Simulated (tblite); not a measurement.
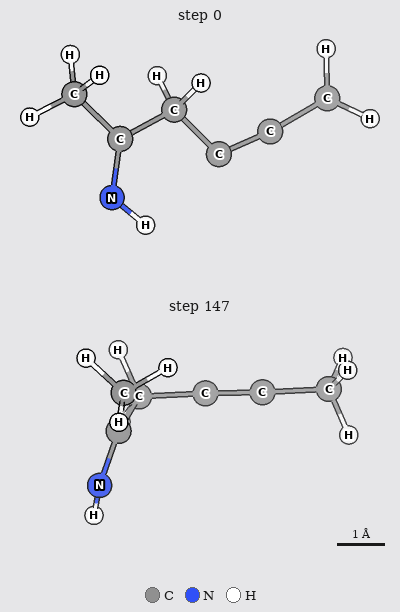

The structure of C6H9N (charge +1, multiplicity 2) before (top) and after (bottom) a relaxation, at one scale.

A ball-and-stick model, seen at a tilt.

All numbers below come from GFN2-xTB geometry optimisation, gas phase (tblite). 

### Describe what moved and what it gained.

After 147 geometry steps the energy has fallen by 44.9 kcal/mol. An H atom moves most after the best rigid fit: 2.43 Å. Largest moves by element: H 2.43 Å, C 1.17 Å, N 0.39 Å. Near-neighbour distances that change, for instance: C–C 1.475 → 1.568 Å, C–C 1.295 → 1.217 Å, C–C 1.493 → 1.421 Å, C–C 1.517 → 1.477 Å. Bond angles that change, for instance: C–C–C 117.8° → 178.2°, C–N–H 117.7° → 130.5°, C–C–C 115.4° → 108.4°. Among other motions, groups turn about C–C by about 105°, C–C by about 30°.

The GFN2-xTB geometry optimisation behind this (16 atoms in its input) needed 0.84 s (wall time) on one thread of Arm Neoverse V1, with a peak memory of 0.18 GiB. The host was shared, so the time is rough.
